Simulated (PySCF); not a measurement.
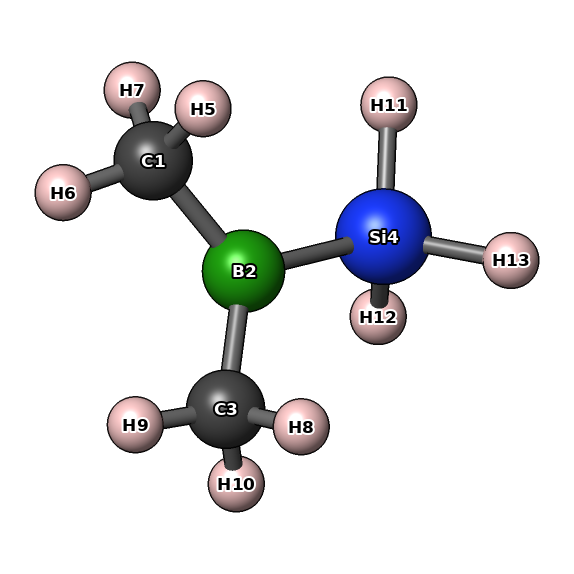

The thickness of each stick grows with its Mayer bond order. Computed geometry: GFN2-xTB optimisation. No frequency run is at hand to confirm it as a minimum. Level of theory: PBE0/pcSseg-1 (PySCF 2.14.0).

List the Mayer bond orders of C1–B2, C1–H5, C1–H6, C1–H7, B2–C3, B2–Si4, C3–H8, C3–H9, C3–H10, Si4–H11, Si4–H12, Si4–H13. Atoms whose distances differ by more than 0.02 Å in this geometry are listed apart.

```json
{"bond": "C1–B2", "Mayer order": "1.07", "length (Å)": "1.576"}
{"bond": "C1–H5", "Mayer order": "0.93", "length (Å)": "1.093"}
{"bond": "C1–H6", "Mayer order": "0.96", "length (Å)": "1.089"}
{"bond": "C1–H7", "Mayer order": "0.95", "length (Å)": "1.089"}
{"bond": "B2–C3", "Mayer order": "1.05", "length (Å)": "1.577"}
{"bond": "B2–Si4", "Mayer order": "0.93", "length (Å)": "1.970"}
{"bond": "C3–H8", "Mayer order": "0.93", "length (Å)": "1.092"}
{"bond": "C3–H9", "Mayer order": "0.96", "length (Å)": "1.089"}
{"bond": "C3–H10", "Mayer order": "0.95", "length (Å)": "1.090"}
{"bond": "Si4–H11", "Mayer order": "0.95", "length (Å)": "1.472"}
{"bond": "Si4–H12", "Mayer order": "0.95", "length (Å)": "1.473"}
{"bond": "Si4–H13", "Mayer order": "0.95", "length (Å)": "1.474"}
```

The geometry is semi-empirical. Around B, Si such bond lengths and angles can be off by a tenth of an ångström or more and by several degrees, and values that hang on the shape move with them.

Time and hardware: the PBE0/pcSseg-1 NMR shielding run behind this (13 atoms in its input) took 19 s (wall time) on one thread of Arm Neoverse V1, with a peak memory of 0.56 GiB. The host was shared, so the time is rough.
